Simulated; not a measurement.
# Stretching the linear Zr chain

Does stretching change the magnetism or the channel count of the linear Zr chain?

Main program and level: unnamed code; DFT LDA, plane waves, PAW; relaxation of a chain's period, in the first sound run; inputs show where later runs differ.

## Step 1: The starting structure

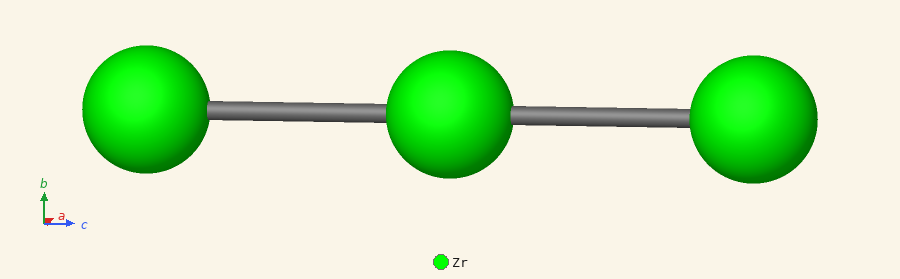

The starting structure, seen from the side, with the c axis across the page (zirconium green). 1×1×2 cells are drawn. Some periodic images of atoms are drawn too.

The cell holds 1 atom: 1 Zr. Its edges and angles: a = 7.500 Å, b = 7.500 Å, c = 3.255 Å, α = 90.0°, β = 90.0°, γ = 90.0°. Vacuum lies along a and b. The structure's axis is c.

## Step 2: Relaxing the period

Band widths follow the bond lengths, so the chain is relaxed first. The atoms and the third cell vector are free; the box across stays fixed as vacuum. Moments are seeded so that a magnetic state can form if it lies lower. A Fermi-Dirac smearing is set since the result may be a metal. The pressure printed is a third of the stress's trace over the whole box, vacuum included; only the stress along the axis is relaxed.

File input.yaml:

```yaml
crystal:
  lattice:
    - [7.5, 0.0, 0.0]
    - [0.0, 7.5, 0.0]
    - [0.0, 0.0, 3.255]
  atoms:
    - { symbol: Zr, position: [0.5, 0.5, 0.0], spin: 1.0 }
magnetization:
  spin_polarized: true
kpoints:
  mp_grid: { grid: [1, 1, 25] }
scf:
  occupations: { method: fermi_dirac, width: 0.05 }
hamiltonian:
  xc: lda
relax:
  cell: { fix: [a, b, alpha, beta, gamma] }
  max_steps: 60
```

Launch:

```
dft run input.yaml --threads 4 --pin off --max-ram 8192MiB --backend cpu --events-out ev --progress --plain --runs-dir out
```

Numbers of over 12 decimals in the logs are rounded to 6 here.

The log of the run:

```text
Engine: dft, x86_64-unknown-linux-gnu
Pseudopotentials: kind: paw
Pseudopotential: Zr, paw, valence charge 12, recommended cutoff 420 eV (normal), Zr.paw
Functional definition: SPW92
  exchange = slater_x
  correlation = pw_c
Crystal: 1 atoms, lattice volume = 183.094 Å³
Basis set: ecut = 420 eV, 3587 PW (Γ)
Bands: 11, of which v1, the nominal top of the filled ones, is band 6 counted from 1 (5 counted from 0)
Symmetry: 16 space group operations
Space group: P4/mmm (ITA 123), of the structure as read, at distance tolerance 5.7e-5 Å
Magnetic group: BNS 123.339 (UNI 999), of the structure as read, at distance tolerance 5.7e-5 Å
k-points: 13 of 25
Non-local potential: Zr, projectors of the file, l = 0: 3, l = 1: 2, l = 2: 2, l = 3: 2
PAW form: soft (Blöchl's): semilocal exchange-correlation on the pseudo side does not see the compensation charge
PAW frozen core: Zr, regenerated for the run's functional, and the local potential with it (the file was generated under x = pbe(κ = 0.804, μ = 0.219515), c = pbe(β = 0.066725))
PAW one-centre angular grid: Zr, 590 points (default); XC on 64 Gauss nodes
Initial density: superposition of atomic densities (neutral atoms: chi_scale 0, normalization atom)
Starting moments: Σ|m| = 1 μB on 1 of 1 site
Initial wavefunctions: pseudopotential atomic-orbital guess
Functional: x = slater, c = lda
SCF iter   1: F=—  HF=-4072.365583 eV  |F-HF|=—  |Δ(HF+E_count)|=         —  Δρ=9.46e-3 (↑9.46e-3 ↓9.36e-3)  dr2=1.32e0  dr2_m=4.51e-3  M=1.082 μB ∫|m|=1.082 μB  β_m=0.30  ethr=3.10e-3  ⟨swp⟩=4.3  Hψ=1528  notcnv=0
Mixer restart at iter 1: flushing history
preconditioner: auto → LDOS  [metal: Δε(μ)=0.004 eV  Ē_g=2.275 eV  σ=0.050 eV  W_gap=0.02  n_scr=12 (ndim 8)  ℏωp=5.5 eV  f_vac=0.510  D(μ)=6.05/eV (n_scr^D=42)]
spin=Collinear: LDOS preconditioning applied to the charge; magnetization (m = ρ↑ − ρ↓) channel mixes plain (no charge-response kernel on spin).
SCF iter   2: F=—  HF=-4072.314412 eV  |F-HF|=—  |Δ(HF+E_count)|=   5.12e-2  Δρ=6.26e-3 (↑6.08e-3 ↓6.26e-3)  dr2=6.22e-1  dr2_m=2.20e-3  M=1.105 μB ∫|m|=1.105 μB  β_m=0.57  ethr=3.10e-3  ⟨swp⟩=1.8  Hψ=535  notcnv=0
SCF iter   3: F=—  HF=-4072.233391 eV  |F-HF|=—  |Δ(HF+E_count)|=   8.10e-2  Δρ=2.63e-3 (↑2.63e-3 ↓2.52e-3)  dr2=3.98e-2  dr2_m=9.63e-4  M=1.212 μB ∫|m|=1.212 μB  β_m=0.78  ethr=3.10e-3  ⟨swp⟩=2.1  Hψ=491  notcnv=0
SCF iter   4: F=—  HF=-4072.268878 eV  |F-HF|=—  |Δ(HF+E_count)|=         —  Δρ=3.88e-3 (↑3.88e-3 ↓3.49e-3)  dr2=8.35e-3  dr2_m=2.05e-2  M=1.701 μB ∫|m|=1.701 μB  β_m=0.78  ethr=3.31e-4  ⟨swp⟩=2.3  Hψ=447  notcnv=0
Mixer restart at iter 4: flushing history
SCF iter   5: F=—  HF=-4072.298385 eV  |F-HF|=—  |Δ(HF+E_count)|=   2.95e-2  Δρ=5.10e-3 (↑5.10e-3 ↓4.64e-3)  dr2=1.36e-2  dr2_m=3.70e-2  M=2.219 μB ∫|m|=2.219 μB  β_m=0.35  ethr=6.96e-5  ⟨swp⟩=2.8  Hψ=539  notcnv=0
SCF iter   6: F=-4072.334462 eV  HF=-4072.330466 eV  |F-HF|=4.00e-3  |Δ(HF+E_count)|=   3.21e-2  Δρ=4.74e-3 (↑4.74e-3 ↓4.55e-3)  dr2=1.64e-2  dr2_m=3.28e-2  M=2.670 μB ∫|m|=2.670 μB  β_m=0.95  ethr=6.96e-5  ⟨swp⟩=2.5  Hψ=555  notcnv=0
SCF iter   7: F=-4072.339849 eV  HF=-4072.345267 eV  |F-HF|=5.42e-3  |Δ(HF+E_count)|=   1.48e-2  Δρ=4.82e-3 (↑4.82e-3 ↓4.07e-3)  dr2=1.09e-2  dr2_m=3.15e-2  M=2.748 μB ∫|m|=2.748 μB  β_m=0.20  ethr=6.96e-5  ⟨swp⟩=2.7  Hψ=474  notcnv=0
SCF iter   8: F=-4072.344790 eV  HF=-4072.344580 eV  |F-HF|=2.10e-4  |Δ(HF+E_count)|=   6.87e-4  Δρ=2.99e-3 (↑2.99e-3 ↓2.94e-3)  dr2=5.43e-3  dr2_m=1.28e-2  M=2.792 μB ∫|m|=2.792 μB  β_m=0.97  ethr=6.96e-5  ⟨swp⟩=2.2  Hψ=490  notcnv=0
SCF iter   9: F=-4072.343347 eV  HF=-4072.347081 eV  |F-HF|=3.73e-3  |Δ(HF+E_count)|=   2.50e-3  Δρ=2.13e-3 (↑1.36e-3 ↓2.13e-3)  dr2=9.05e-3  dr2_m=3.41e-3  M=2.864 μB ∫|m|=2.864 μB  β_m=0.75  ethr=4.52e-5  ⟨swp⟩=2.0  Hψ=603  notcnv=0
SCF iter  10: F=-4072.335612 eV  HF=-4072.347112 eV  |F-HF|=1.15e-2  |Δ(HF+E_count)|=   3.09e-5  Δρ=5.72e-3 (↑5.19e-3 ↓5.72e-3)  dr2=2.08e-2  dr2_m=4.50e-2  M=2.953 μB ∫|m|=2.953 μB  β_m=0.87  ethr=4.52e-5  ⟨swp⟩=2.5  Hψ=601  notcnv=0  recentre
SCF iter  11: F=-4072.346094 eV  HF=-4072.346110 eV  |F-HF|=1.62e-5  |Δ(HF+E_count)|=   1.00e-3  Δρ=1.05e-3 (↑1.05e-3 ↓9.55e-4)  dr2=6.10e-4  dr2_m=1.58e-3  M=2.866 μB ∫|m|=2.866 μB  β_m=0.94  ethr=4.52e-5  ⟨swp⟩=2.0  Hψ=585  notcnv=0
SCF iter  12: F=-4072.346597 eV  HF=-4072.346546 eV  |F-HF|=5.10e-5  |Δ(HF+E_count)|=   4.36e-4  Δρ=4.23e-4 (↑4.12e-4 ↓4.23e-4)  dr2=8.82e-5  dr2_m=2.73e-4  M=2.846 μB ∫|m|=2.846 μB  β_m=0.97  ethr=5.08e-6  ⟨swp⟩=2.0  Hψ=451  notcnv=0  defer=1
SCF iter  13: F=-4072.346707 eV  HF=-4072.346707 eV  |F-HF|=7.72e-7  |Δ(HF+E_count)|=   1.61e-4  Δρ=2.00e-5 (↑2.00e-5 ↓7.34e-6)  dr2=2.10e-6  dr2_m=1.73e-7  M=2.831 μB ∫|m|=2.831 μB  β_m=0.98  ethr=7.35e-7  ⟨swp⟩=2.3  Hψ=444  notcnv=0  defer=1
SCF iter  14: F=-4072.346707 eV  HF=-4072.346707 eV  |F-HF|=6.46e-8  |Δ(HF+E_count)|=   1.20e-7  Δρ=1.08e-5 (↑6.85e-6 ↓1.08e-5)  dr2=1.65e-7  dr2_m=1.06e-7  M=2.831 μB ∫|m|=2.831 μB  β_m=0.99  ethr=1.75e-8  ⟨swp⟩=2.2  Hψ=413  notcnv=0  defer=1
SCF iter  15: F=-4072.346707 eV  HF=-4072.346707 eV  |F-HF|=2.59e-10  |Δ(HF+E_count)|=   1.48e-8  Δρ=3.68e-7 (↑3.68e-7 ↓2.47e-7)  dr2=3.61e-10  dr2_m=1.00e-10  M=2.831 μB ∫|m|=2.831 μB  β_m=1.00  ethr=1.38e-9  ⟨swp⟩=2.4  Hψ=408  notcnv=0  defer=1
SCF iter  16: F=-4072.346707 eV  HF=-4072.346707 eV  |F-HF|=2.27e-12  |Δ(HF+E_count)|=  3.83e-10  Δρ=5.65e-8 (↑5.65e-8 ↓5.34e-8)  dr2=2.01e-11  dr2_m=1.75e-12  M=2.831 μB ∫|m|=2.831 μB  ethr=3.01e-12  ⟨swp⟩=1.0  Hψ=857  notcnv=0
at 2 of the mixer's solves, the last at iteration 8, it left a direction of its history that read negative out of its fit and stepped the other way along it
SCF 1 converged in 16 iterations: F = -4072.346707 eV  dr2 = 2.01e-11
  greatest PAW one-centre occupation: 0.999 electrons in one spin orbital (limit 2), on the Zr atom at site 0 (counted from 0), in its partial waves of l = 0
relax step   1: F+E_penalty+E_count = -4072.34670749 eV  Δ(F+E_penalty+E_count) = +0.000e0 eV  max|allowed force component| = 0.000e0 eV/Å  Δτ_max = 0.0000 Å  P = -1.422 GPa  Ω = 183.094 Å³  fix = [a, b, alpha, beta, gamma]  reactions: a -0.397, b -0.397 GPa  (16 SCF iters, dr2 threshold 1.00e-7 eV, accepted)
Crystal: 1 atoms, lattice volume = 174.168 Å³
Basis set: ecut = 420 eV, 3427 PW (Γ)
Initial density: handed on by an earlier stage of this run
Starting moments: Σ|m| = 1 μB on 1 of 1 site; this step starts from the density that it was given
Initial wavefunctions: those handed on with the density
iter 1 solved again at ethr=4.65e-4 eV; its pass at ethr=3.10e-3 eV (dr2=5.58e-2 eV) is discarded
[...]
SCF iter   5: F=—  HF=-4072.874549 eV  |F-HF|=—  |Δ(HF+E_count)|=   1.11e-5  Δρ=3.76e-5 (↑3.76e-5 ↓2.18e-5)  dr2=4.68e-6  dr2_m=6.01e-7  M=0.645 μB ∫|m|=0.645 μB  β_m=0.92  ethr=4.38e-7  ⟨swp⟩=2.5  Hψ=419  notcnv=0
SCF iter   6: F=—  HF=-4072.874550 eV  |F-HF|=—  |Δ(HF+E_count)|=   8.22e-7  Δρ=9.59e-6 (↑9.59e-6 ↓7.60e-6)  dr2=4.50e-7  dr2_m=4.36e-8  M=0.645 μB ∫|m|=0.645 μB  β_m=0.90  ethr=3.90e-8  ⟨swp⟩=2.7  Hψ=505  notcnv=0
iter 7 did not close the SCF: its close was put off for a magnetic moment that had not settled (scf_convergence_deferred on its scf_iter line)
SCF iter   7: F=-4072.874550 eV  HF=-4072.874550 eV  |F-HF|=1.47e-9  |Δ(HF+E_count)|=   1.13e-7  Δρ=1.38e-6 (↑1.38e-6 ↓9.24e-7)  dr2=1.29e-8  dr2_m=9.12e-10  M=0.646 μB ∫|m|=0.646 μB  β_m=0.95  ethr=8.33e-10  ⟨swp⟩=2.5  Hψ=1002  notcnv=0
SCF iter   8: F=-4072.874550 eV  HF=-4072.874550 eV  |F-HF|=1.73e-11  |Δ(HF+E_count)|=   6.20e-9  Δρ=2.95e-7 (↑2.95e-7 ↓1.59e-7)  dr2=4.76e-10  dr2_m=3.91e-11  M=0.646 μB ∫|m|=0.646 μB  ethr=1.07e-10  ⟨swp⟩=1.8  Hψ=778  notcnv=0
SCF 3 converged in 8 iterations: F = -4072.874550 eV  dr2 = 4.76e-10
relax step   3: F+E_penalty+E_count = -4072.87455019 eV  Δ(F+E_penalty+E_count) = -3.188e-1 eV  max|allowed force component| = 0.000e0 eV/Å  Δτ_max = 0.0000 Å  P = -2.171 GPa  Ω = 165.242 Å³  energy of the carried Pulay correction = +1.272e-4 eV  fix = [a, b, alpha, beta, gamma]  reactions: a -0.477, b -0.477 GPa  (8 SCF iters, dr2 threshold 1.00e-7 eV, accepted)
[...]
relax step   4: F+E_penalty+E_count = -4073.16340395 eV  Δ(F+E_penalty+E_count) = -2.889e-1 eV  max|allowed force component| = 0.000e0 eV/Å  Δτ_max = 0.0000 Å  P = -1.900 GPa  Ω = 156.316 Å³  energy of the carried Pulay correction = +1.937e-4 eV  fix = [a, b, alpha, beta, gamma]  reactions: a -0.500, b -0.500 GPa  (10 SCF iters, dr2 threshold 1.00e-7 eV, accepted)
[...]
relax step   5: F+E_penalty+E_count = -4073.38189347 eV  Δ(F+E_penalty+E_count) = -2.185e-1 eV  max|allowed force component| = 0.000e0 eV/Å  Δτ_max = 0.0000 Å  P = -1.327 GPa  Ω = 147.390 Å³  energy of the carried Pulay correction = +2.624e-4 eV  fix = [a, b, alpha, beta, gamma]  reactions: a -0.513, b -0.513 GPa  (9 SCF iters, dr2 threshold 1.00e-7 eV, accepted)
[...]
relax step   6: F+E_penalty+E_count = -4073.46808624 eV  Δ(F+E_penalty+E_count) = -8.619e-2 eV  max|allowed force component| = 0.000e0 eV/Å  Δτ_max = 0.0000 Å  P = -0.376 GPa  Ω = 138.465 Å³  energy of the carried Pulay correction = +3.336e-4 eV  fix = [a, b, alpha, beta, gamma]  reactions: a -0.527, b -0.527 GPa  (11 SCF iters, dr2 threshold 1.00e-7 eV, accepted)
[...]
relax step   7: F+E_penalty+E_count = -4073.46815625 eV  Δ(F+E_penalty+E_count) = -7.001e-5 eV  max|allowed force component| = 0.000e0 eV/Å  Δτ_max = 0.0000 Å  P = -0.355 GPa  Ω = 138.205 Å³  energy of the carried Pulay correction = +3.357e-4 eV  fix = [a, b, alpha, beta, gamma]  reactions: a -0.528, b -0.528 GPa  (9 SCF iters, dr2 threshold 1.38e-8 eV, accepted)
Initial wavefunctions: pseudopotential atomic-orbital guess (no wavefunctions were taken with the density)
iter 1 solved again at ethr=1.01e-7 eV; its pass at ethr=3.10e-3 eV (dr2=1.22e-5 eV) is discarded
SCF iter   1: F=—  HF=-4073.467911 eV  |F-HF|=—  |Δ(HF+E_count)|=         —  Δρ=1.59e-5 (↑1.59e-5 ↓1.59e-5)  dr2=1.48e-7  dr2_m=6.38e-9  M=0.387 μB ∫|m|=0.387 μB  β_m=0.65  ethr=1.01e-7  ⟨swp⟩=3.6  Hψ=2551  notcnv=0
preconditioner: auto → LDOS  [metal: Δε(μ)=0.007 eV  Ē_g=3.446 eV  σ=0.050 eV  W_gap=0.04  n_scr=8 (ndim 8)  ℏωp=6.3 eV  f_vac=0.542  D(μ)=3.41/eV (n_scr^D=20)]
spin=Collinear: LDOS preconditioning applied to the charge; magnetization (m = ρ↑ − ρ↓) channel mixes plain (no charge-response kernel on spin).
SCF iter   2: F=—  HF=-4073.467911 eV  |F-HF|=—  |Δ(HF+E_count)|=   2.20e-7  Δρ=5.59e-6 (↑5.46e-6 ↓5.59e-6)  dr2=1.69e-8  dr2_m=7.90e-10  M=0.387 μB ∫|m|=0.387 μB  β_m=0.64  ethr=1.23e-9  ⟨swp⟩=1.7  Hψ=318  notcnv=0
SCF iter   3: F=—  HF=-4073.467911 eV  |F-HF|=—  |Δ(HF+E_count)|=   2.41e-8  Δρ=3.47e-7 (↑3.47e-7 ↓3.30e-7)  dr2=1.35e-10  dr2_m=6.45e-11  M=0.387 μB ∫|m|=0.387 μB  β_m=0.79  ethr=1.41e-10  ⟨swp⟩=1.4  Hψ=321  notcnv=0
SCF iter   4: F=—  HF=-4073.467911 eV  |F-HF|=—  |Δ(HF+E_count)|=  4.00e-11  Δρ=7.53e-8 (↑7.17e-8 ↓7.53e-8)  dr2=1.10e-11  dr2_m=4.83e-12  M=0.387 μB ∫|m|=0.387 μB  β_m=0.82  ethr=1.13e-12  ⟨swp⟩=2.3  Hψ=427  notcnv=0
SCF iter   5: F=-4073.467911 eV  HF=-4073.467911 eV  |F-HF|=4.55e-13  |Δ(HF+E_count)|=  4.55e-13  Δρ=2.48e-8 (↑2.15e-8 ↓2.48e-8)  dr2=2.02e-12  dr2_m=4.67e-13  M=0.387 μB ∫|m|=0.387 μB  ethr=1.00e-12  ⟨swp⟩=4.0  Hψ=1075  notcnv=0
SCF 8 converged in 5 iterations: F = -4073.467911 eV  dr2 = 2.02e-12
relax step   8: F+E_penalty+E_count = -4073.46791122 eV  Δ(F+E_penalty+E_count) = +2.450e-4 eV  max|allowed force component| = 0.000e0 eV/Å  Δτ_max = 0.0000 Å  P = -0.355 GPa  Ω = 138.205 Å³  fix = [a, b, alpha, beta, gamma]  reactions: a -0.528, b -0.528 GPa  stress off target by 9.34e-3 GPa on what of the cell is left free  SCF on the basis re-selected at this cell (its energy is not comparable with the rows above)  (5 SCF iters)
basis re-selected at this cell: Δ(F+E_penalty+E_count) = +2.450e-4 eV, ΔP = +0.000 GPa vs the last step (what re-selecting the basis moved, of the pressure what is left beyond the Pulay correction that the steps carried, after the strain that the cell walked since its last selection, with what the two solves' SCF thresholds leave and, on support functions, any second-order correction that the steps lacked; it is no measure of the basis error at this ecutwfc). The dense FFT grid was sized anew with the basis: this SCF ran on 54×54×18 points, the steps before it on 54×54×24, so part of this shift can come from that change (see relax.cell in the input reference). [rest of the remark cut]
SCF converged after 5 iterations
Magnetization: 0.3872 μB (6.1936 up, 5.8064 down)
Absolute magnetization: 0.3875 μB (∫|ρ↑−ρ↓|, with the PAW one-centre terms)
Spin contamination: 0.0004 ħ² per cell (⟨S²⟩ above its minimum at these occupations)
Per-site moments (μB) at R_I (Å): [(0.164167, 1.013504)]
Free energy (F): -4073.467911 eV
Harris-Foulkes:  -4073.467911 eV  (|F-HF|=4.55e-13)
Internal energy: -4073.440115 eV  (E = F + TS)
E sigma→0 (E₀):  -4073.454013 eV
Entropy (-TS):   -0.027796 eV (-27.796 meV/atom)
Fermi energy:    -0.778892 eV
--- Per-component energies (eV) ---
  E_band       = -273.378612
  E_kinetic    = 334.009576
  E_local      = -2028.882497  (includes V_loc(G=0)·N_el)
  E_nonlocal   = 88.654948
  E_hartree    = 802.350144
  E_xc         = -157.316549
  E_vxc        = -186.570084  (∫ρ·V_xc dr)
  E_paw        = -2850.587282  (= ΣΔE_a)
  E_vpaw       = -85.290930  (= ΣTr[D̂ρ^β])
  E_aug_tail   = 0.000025  (compensation charges beyond the density's cutoff)
  E_ewald      = -262.038880
  E_core_change = 0.370401  (= ΣΔE_core)
  E_smearing   = -0.027796  (= −TS)
  E_closure    = 0.000000  (closes the sum)
  Σ components = -4073.467911   (vs F -4073.467911, Δ=0.00e0)
--- Forces (eV/Å), atoms counted from 1 ---
  atom   1  Zr    -0.00000000     0.00000000     0.00000000
  max |Σ_I F_I| component: 6.56e-28 eV/Å
--- Stress (GPa, compression-positive) ---
       -0.527752       0.000000       0.000000
        0.000000      -0.527752       0.000000
        0.000000       0.000000      -0.009338
  P = ⅓ Tr σ = -0.3549 GPa (-3.549 kbar)
--- Relaxed structure (7 steps of the walk, 7 accepted, 1 SCFs on fresh bases) ---
  F+E_penalty+E_count = -4073.46791122 eV   max|allowed force component| = 0.000e0 eV/Å   (the final SCF, on the basis selected at the relaxed cell)
  cell:  # Å, volume = 138.2050 Å³
    - [7.5, 0.0, 0.0]
    - [0.0, 7.5, 0.0]
    - [0.0, 0.0, 2.456978]
  atoms:
    - { symbol: Zr, position: [0.500000, 0.500000, 0.0] }
```

Run time: 4.6 s. Hardware: 4 threads of Intel Xeon 6975P-C (Granite Rapids), shared host; peak memory 0.45 GiB.

Relaxation path:

```tsv
step	energy less that of the first step (eV)	largest force component (eV/Å)	pressure (GPa)	volume (Å³)
1	0.0000	0.0000	-1.42	183.09
2	-0.2091	0.0000	-2.18	174.17
3	-0.5278	0.0000	-2.17	165.24
4	-0.8167	0.0000	-1.90	156.32
5	-1.0352	0.0000	-1.33	147.39
6	-1.1214	0.0000	-0.38	138.46
7	-1.1214	0.0000	-0.36	138.21
8*	-1.1212	0.0000	-0.35	138.21
```

Relaxation steps marked * repeat the geometry before them on a plane-wave basis chosen anew for their cell, so energy and pressure can jump there.

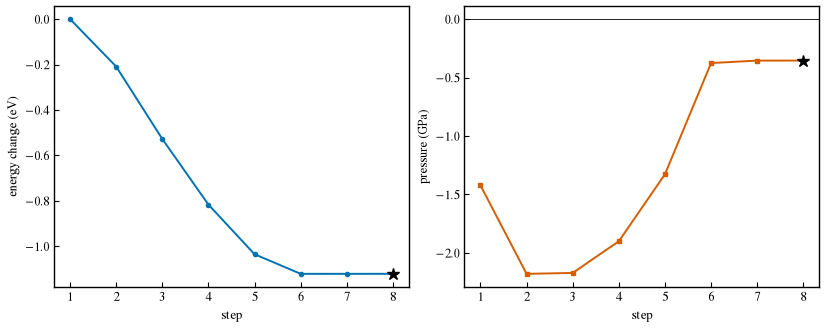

Energy and pressure along the relaxation. Stars mark steps on a basis chosen anew.

```tsv
cell as run	before	after	change
c (Å)	3.255	2.457	-24.5 %
```

Final coordinates:

```xyz
1
Lattice="7.5000 0.0000 0.0000 0.0000 7.5000 0.0000 0.0000 0.0000 2.4570" Properties=species:S:1:pos:R:3
Zr    3.7500    3.7500    0.0000
```

This step gave:

```
energy at zero smearing    : -4073.4540 eV
total moment               : 0.3872 μB
absolute moment            : 0.3875 μB
cell length along the wire : 2.457 Å
```

Site moment by atom:

```tsv
atom	site moment (μB)
Zr1	0.164
```

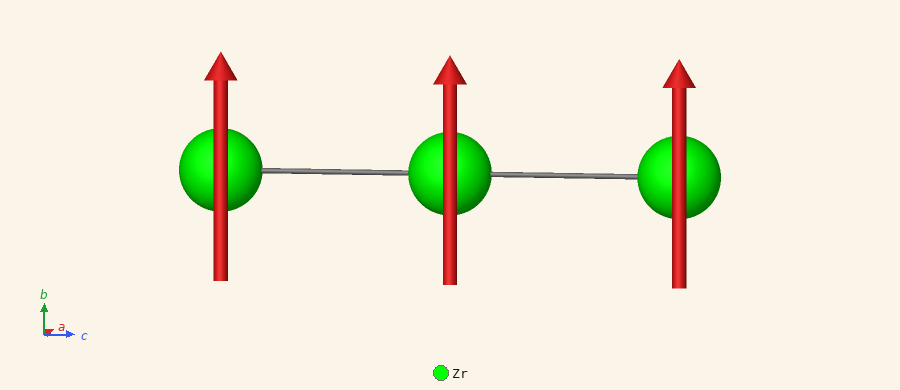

Site moment as arrows, the longest 0.164 μB. Up and down stand for the sign. Arrows give size and sign along the axis of quantisation, drawn up and down the page. 1×1×2 cells are drawn. Some periodic images of atoms are drawn too.

The cell's length comes to 2.457 Å with an absolute moment of 0.39 μB a cell. That is -25 % against the start, more than a small adjustment.

[end of part 1 of 3]

[Logs are printed without paths, hosts, clocks, repeated set-up lines and the standing remarks that a program may print on its own settings, such as how far it seeks lower states.]

[Hosts, paths, dates, database ids (printed as entryN), source tags and the programs' standing remarks are cut or masked in the printed files.]
